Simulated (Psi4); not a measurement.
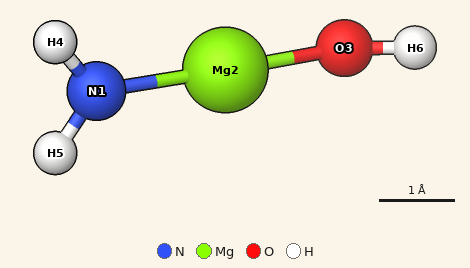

Fig. 1: The input geometry (ball-and-stick view, seen at a tilt; atoms are numbered from 1 in the order of the input). Sticks mark near contacts.

MgNH3O: molecular dynamics (part 1 of 2)

MgNH3O, SMILES [NH2][Mg][OH], computed with PBE/6-31+G*, RKS (Psi4 1.11).

The geometry comes from this level: PBE0-D4/def2-TZVP.

**What the program printed**
```
gradient() will perform analytic gradient computation.

   => Loading Basis Set <=

    Name: 6-31+G*
    Role: ORBITAL
    Keyword: BASIS

         ---------------------------------------------------------
                                   SCF
                              RKS Reference
                        1 Threads,   1525 MiB Core
         ---------------------------------------------------------

  ==> Geometry <==

    Molecular point group: c1
    Full point group: C1

    Geometry (in Angstrom), charge = 0, multiplicity = 1:

       Center              X                  Y                   Z               Mass
    ------------   -----------------  -----------------  -----------------  -----------------
         N           -1.392162922379     0.403119529240    -1.331274648427    14.003074004430
         MG           0.020343871850     0.132743418276     0.036765196176    23.985041697000
         O            1.283478133824    -0.602341399572     1.229643882572    15.994914619570
         H           -1.328906152412     1.021359480079    -2.135998405281     1.007825032230
         H           -2.408920618861     0.189947515935    -1.236975346995     1.007825032230
         H            2.227136617525    -0.411931896881     1.479861163953     1.007825032230

  Running in c1 symmetry.

  Rotational constants: A =      6.70804  B =      0.12838  C =      0.12703 [cm^-1]
  Rotational constants: A = 201101.91365  B =   3848.61453  C =   3808.22218 [MHz]
  Nuclear repulsion =   78.699219472605577

  Charge       = 0
  Multiplicity = 1
  Electrons    = 30
  Nalpha       = 15
  Nbeta        = 15

  ==> Algorithm <==

  SCF Algorithm Type is DF.
  DIIS enabled.
  MOM disabled.
  Fractional occupation disabled.
  Guess Type is SAD.
  Energy threshold   = 1.00e-08
  Density threshold  = 1.00e-08
  Integral threshold = 1.00e-12

  ==> Primary Basis <==

  Basis Set: 6-31+G*
    Blend: 6-31+G*
    Number of shells: 32
    Number of basis functions: 67
    Number of Cartesian functions: 67
    Spherical Harmonics?: false
    Max angular momentum: 2

  ==> DFT Potential <==

   => LibXC <=

    Version 7.1.2

   => Composite Functional: PBE <=

    PBE GGA Exchange-Correlation Functional

    Deriv               =              1
    GGA                 =           TRUE
    Meta                =          FALSE

    Exchange Hybrid     =          FALSE
    MP2 Hybrid          =          FALSE

   => Exchange Functionals <=

    1.0000     XC_GGA_X_PBE

   => Correlation Functionals <=

    1.0000     XC_GGA_C_PBE

   => LibXC Density Thresholds  <==

    XC_GGA_C_PBE:  1.00E-12
    XC_GGA_X_PBE:  1.00E-15

   => Molecular Quadrature <=

    Radial Scheme          =       TREUTLER
    Pruning Scheme         =           NONE
    Nuclear Scheme         =       TREUTLER

    Blocking Scheme        =         OCTREE
    BS radius alpha        =              1
    Pruning alpha          =              1
    Radial Points          =             75
    Spherical Points       =            302
    Total Points           =         132115
    Total Blocks           =           1037
    Max Points             =            256
    Max Functions          =             66
    Weights Tolerance      =       1.00E-15

   => Loading Basis Set <=

    Name: (6-31+G* AUX)
    Role: JKFIT
    Keyword: DF_BASIS_SCF

  ==> Integral Setup <==

  DFHelper Memory: AOs need 0.016 GiB; user supplied 0.908 GiB.
  SCF_SUBTYPE=INCORE selected. In-core MEM_DF algorithm will be used.
  Using in-core AOs.

  ==> MemDFJK: Density-Fitted J/K Matrices <==

    J tasked:                   Yes
    K tasked:                    No
    wK tasked:                   No
    Memory [MiB]:               929
    Algorithm:                 Core
    Schwarz Cutoff:           1E-12
    Mask sparsity (%):       1.3812
    Fitting Condition:        1E-10

   => Auxiliary Basis Set <=

  Basis Set: (6-31+G* AUX)
    Blend: DEF2-UNIVERSAL-JKFIT + HEAVY-AUG-CC-PVDZ-JKFIT
    Number of shells: 117
    Number of basis functions: 414
    Number of Cartesian functions: 414
    Spherical Harmonics?: false
    Max angular momentum: 4

  Cached 100.0% of DFT collocation blocks in 0.210 [GiB].

  Minimum eigenvalue in the overlap matrix is 2.7934638471E-03.
  Reciprocal condition number of the overlap matrix is 3.8534450285E-04.
    Using symmetric orthogonalization.

  ==> Pre-Iterations <==

  SCF Guess: Superposition of Atomic Densities via on-the-fly atomic UHF (no occupation information).

   -------------------------
    Irrep   Nso     Nmo
   -------------------------
     A         67      67
   -------------------------
    Total      67      67
   -------------------------

  ==> Iterations <==

                           Total Energy        Delta E     RMS |[F,P]|

   @DF-RKS iter SAD:  -330.77771112814207   -3.30778e+02   0.00000e+00
   @DF-RKS iter   1:  -330.77743166220534    2.79466e-04   2.07578e-02 DIIS/ADIIS
   @DF-RKS iter   2:  -323.85097584600840    6.92646e+00   4.30889e-02 DIIS/ADIIS
   @DF-RKS iter   3:  -331.51154791054188   -7.66057e+00   7.21450e-03 DIIS/ADIIS
   @DF-RKS iter   4:  -331.40745846541313    1.04089e-01   1.04379e-02 DIIS/ADIIS
   @DF-RKS iter   5:  -331.62028607473212   -2.12828e-01   8.93220e-04 DIIS/ADIIS
   @DF-RKS iter   6:  -331.62182719669266   -1.54112e-03   2.21812e-04 DIIS/ADIIS
   @DF-RKS iter   7:  -331.62192055741315   -9.33607e-05   4.51602e-05 DIIS
   @DF-RKS iter   8:  -331.62192500857236   -4.45116e-06   4.22417e-06 DIIS
   @DF-RKS iter   9:  -331.62192505168417   -4.31118e-08   1.02065e-06 DIIS
   @DF-RKS iter  10:  -331.62192505415686   -2.47269e-09   8.84788e-08 DIIS
   @DF-RKS iter  11:  -331.62192505417892   -2.20552e-11   1.24474e-08 DIIS
   @DF-RKS iter  12:  -331.62192505417931   -3.97904e-13   2.17315e-09 DIIS
  Energy and wave function converged.

  ==> Post-Iterations <==

   Electrons on quadrature grid:
      Ntotal   =   29.9999904910 ; deviation = -9.509e-06

    Orbital Energies [Eh]
    ---------------------

    Doubly Occupied:

       1A    -46.241780     2A    -18.733430     3A    -13.962190
       4A     -2.945533     5A     -1.740977     6A     -1.739071
       7A     -1.730771     8A     -0.825510     9A     -0.709545
      10A     -0.385612    11A     -0.384834    12A     -0.301750
      13A     -0.233565    14A     -0.221751    15A     -0.179481

    Virtual:

      16A     -0.076854    17A     -0.017668    18A     -0.008846
      19A     -0.003997    20A      0.015643    21A      0.031899
      22A      0.042498    23A      0.067126    24A      0.080821
      25A      0.101480    26A      0.127230    27A      0.144808
      28A      0.160766    29A      0.174034    30A      0.193318
      31A      0.207623    32A      0.213295    33A      0.223677
      34A      0.227072    35A      0.251916    36A      0.273069
      37A      0.291798    38A      0.329970    39A      0.359831
      40A      0.380171    41A      0.432613    42A      0.495982
      43A      0.665366    44A      0.866251    45A      0.902848
      46A      0.929468    47A      0.966062    48A      0.994607
      49A      1.007890    50A      1.050263    51A      1.163295
      52A      1.187668    53A      1.318766    54A      1.365775
      55A      1.572320    56A      1.669323    57A      1.737174
      58A      1.752219    59A      1.807471    60A      1.876069
      61A      1.993330    62A      2.098769    63A      2.293200
      64A      2.378770    65A      2.408143    66A      3.845745
      67A      4.029498

    Final Occupation by Irrep:
              A
    DOCC [    15 ]
    NA   [    15 ]
    NB   [    15 ]

  @DF-RKS Final Energy:  -331.62192505417931

   => Energetics <=

    Nuclear Repulsion Energy =             78.6992194726055772
    One-Electron Energy =                -616.6073304915821609
    Two-Electron Energy =                 239.0874545320343714
    DFT Exchange-Correlation Energy =     -32.8012685672371376
    Empirical Dispersion Energy =           0.0000000000000000
    VV10 Nonlocal Energy =                  0.0000000000000000
    Total Energy =                       -331.6219250541793144

Computation Completed

Properties will be evaluated at   0.000000,   0.000000,   0.000000 [a0]

Properties computed using the SCF density matrix

 Multipole Moments:

 ------------------------------------------------------------------------------------
     Multipole            Electronic (a.u.)      Nuclear  (a.u.)        Total (a.u.)
 ------------------------------------------------------------------------------------

 L = 1.  Multiply by 2.5417464519 to convert [e a0] to [Debye]
 Dipole X            :          1.5217303           -1.4057277            0.1160026
 Dipole Y            :          0.0225940            0.7472008            0.7697948
 Dipole Z            :          1.5997084           -1.7644405           -0.1647321
 Magnitude           :                                                    0.7957244

 ------------------------------------------------------------------------------------

	total time  =          3 seconds =       0.05 minutes

         ------------------------------------------------------------
                                   SCF GRAD
         ------------------------------------------------------------

  ==> Geometry <==

    Molecular point group: c1
    Full point group: C1

    Geometry (in Angstrom), charge = 0, multiplicity = 1:

       Center              X                  Y                   Z               Mass
    ------------   -----------------  -----------------  -----------------  -----------------
         N           -1.392162922379     0.403119529240    -1.331274648427    14.003074004430
         MG           0.020343871850     0.132743418276     0.036765196176    23.985041697000
         O            1.283478133824    -0.602341399572     1.229643882572    15.994914619570
         H           -1.328906152412     1.021359480079    -2.135998405281     1.007825032230
         H           -2.408920618861     0.189947515935    -1.236975346995     1.007825032230
         H            2.227136617525    -0.411931896881     1.479861163953     1.007825032230

  Nuclear repulsion =   78.699219472605577

  ==> Basis Set <==

  Basis Set: 6-31+G*
    Blend: 6-31+G*
    Number of shells: 32
    Number of basis functions: 67
    Number of Cartesian functions: 67
    Spherical Harmonics?: false
    Max angular momentum: 2

  ==> DFJKGrad: Density-Fitted SCF Gradients <==

    Gradient:                    1
    J tasked:                  Yes
    K tasked:                   No
    wK tasked:                  No
    Integrals threads:           1
    Memory [MiB]:             1144
    Schwarz Cutoff:          1E-12
    Fitting Condition:       1E-10

   => Auxiliary Basis Set <=

  Basis Set: (6-31+G* AUX)
    Blend: DEF2-UNIVERSAL-JKFIT + HEAVY-AUG-CC-PVDZ-JKFIT
    Number of shells: 117
    Number of basis functions: 414
    Number of Cartesian functions: 414
    Spherical Harmonics?: false
    Max angular momentum: 4

  ==> DFT Potential <==

   => LibXC <=

    Version 7.1.2

   => Composite Functional: PBE <=

    PBE GGA Exchange-Correlation Functional

    Deriv               =              1
    GGA                 =           TRUE
    Meta                =          FALSE

    Exchange Hybrid     =          FALSE
    MP2 Hybrid          =          FALSE

   => Exchange Functionals <=

    1.0000     XC_GGA_X_PBE

   => Correlation Functionals <=

    1.0000     XC_GGA_C_PBE

   => LibXC Density Thresholds  <==

    XC_GGA_C_PBE:  1.00E-12
    XC_GGA_X_PBE:  1.00E-15

   => Molecular Quadrature <=

    Radial Scheme          =       TREUTLER
    Pruning Scheme         =           NONE
    Nuclear Scheme         =       TREUTLER

    Blocking Scheme        =         OCTREE
    BS radius alpha        =              1
    Pruning alpha          =              1
    Radial Points          =             75
    Spherical Points       =            302
    Total Points           =         132115
    Total Blocks           =           1037
    Max Points             =            256
    Max Functions          =             66
    Weights Tolerance      =       1.00E-15

  -Total Gradient:
     Atom            X                  Y                   Z
    ------   -----------------  -----------------  -----------------
       1        0.005824913729     0.007025084050    -0.014016139914
       2        0.001635608455     0.006499597459     0.003112482078
       3       -0.009074388316    -0.010223109199     0.003465709295
       4       -0.004088311592    -0.004587667877     0.004023090879
       5       -0.015417070913    -0.001312545433    -0.003048714600
       6        0.021182949644     0.002484025844     0.006473600008

	total time  =          1 seconds =       0.02 minutes
```

**Standard output**
```
step   0  Epot   -9023.951129  Ekin  0.322392  Etot   -9023.628738 eV  T   415.7 K
step   1  Epot   -9023.964640  Ekin  0.335763  Etot   -9023.628878 eV  T   432.9 K
step   2  Epot   -9023.954736  Ekin  0.326292  Etot   -9023.628444 eV  T   420.7 K
step   3  Epot   -9023.927320  Ekin  0.299621  Etot   -9023.627699 eV  T   386.3 K
step   4  Epot   -9023.893525  Ekin  0.266608  Etot   -9023.626917 eV  T   343.8 K
step   5  Epot   -9023.865377  Ekin  0.239065  Etot   -9023.626312 eV  T   308.2 K
step   6  Epot   -9023.852278  Ekin  0.226258  Etot   -9023.626020 eV  T   291.7 K
step   7  Epot   -9023.858684  Ekin  0.232574  Etot   -9023.626110 eV  T   299.9 K
step   8  Epot   -9023.882957  Ekin  0.256373  Etot   -9023.626583 eV  T   330.6 K
step   9  Epot   -9023.917416  Ekin  0.290061  Etot   -9023.627355 eV  T   374.0 K
step  10  Epot   -9023.949862  Ekin  0.321640  Etot   -9023.628222 eV  T   414.7 K
step  11  Epot   -9023.966997  Ekin  0.338150  Etot   -9023.628847 eV  T   436.0 K
step  12  Epot   -9023.959792  Ekin  0.330955  Etot   -9023.628837 eV  T   426.7 K
step  13  Epot   -9023.929352  Ekin  0.301364  Etot   -9023.627988 eV  T   388.6 K
step  14  Epot   -9023.889460  Ekin  0.262849  Etot   -9023.626611 eV  T   338.9 K
step  15  Epot   -9023.861354  Ekin  0.235810  Etot   -9023.625543 eV  T   304.1 K
step  16  Epot   -9023.861142  Ekin  0.235599  Etot   -9023.625544 eV  T   303.8 K
step  17  Epot   -9023.888756  Ekin  0.262175  Etot   -9023.626580 eV  T   338.0 K
step  18  Epot   -9023.928355  Ekin  0.300467  Etot   -9023.627888 eV  T   387.4 K
step  19  Epot   -9023.959458  Ekin  0.330760  Etot   -9023.628699 eV  T   426.5 K
step  20  Epot   -9023.968586  Ekin  0.339838  Etot   -9023.628748 eV  T   438.2 K
step  21  Epot   -9023.953823  Ekin  0.325609  Etot   -9023.628214 eV  T   419.8 K
step  22  Epot   -9023.922612  Ekin  0.295182  Etot   -9023.627430 eV  T   380.6 K
step  23  Epot   -9023.886770  Ekin  0.260079  Etot   -9023.626691 eV  T   335.3 K
step  24  Epot   -9023.857819  Ekin  0.231634  Etot   -9023.626185 eV  T   298.7 K
step  25  Epot   -9023.843807  Ekin  0.217798  Etot   -9023.626009 eV  T   280.8 K
step  26  Epot   -9023.847643  Ekin  0.221459  Etot   -9023.626184 eV  T   285.5 K
step  27  Epot   -9023.866697  Ekin  0.240029  Etot   -9023.626668 eV  T   309.5 K
step  28  Epot   -9023.893512  Ekin  0.266156  Etot   -9023.627356 eV  T   343.2 K
step  29  Epot   -9023.917607  Ekin  0.289539  Etot   -9023.628068 eV  T   373.3 K
```

Cost: the Psi4 run behind this (6 atoms in its input) took 2.7 min on one thread of Intel Xeon Platinum 8488C (Sapphire Rapids). The host was shared with other jobs, which can slow a run.
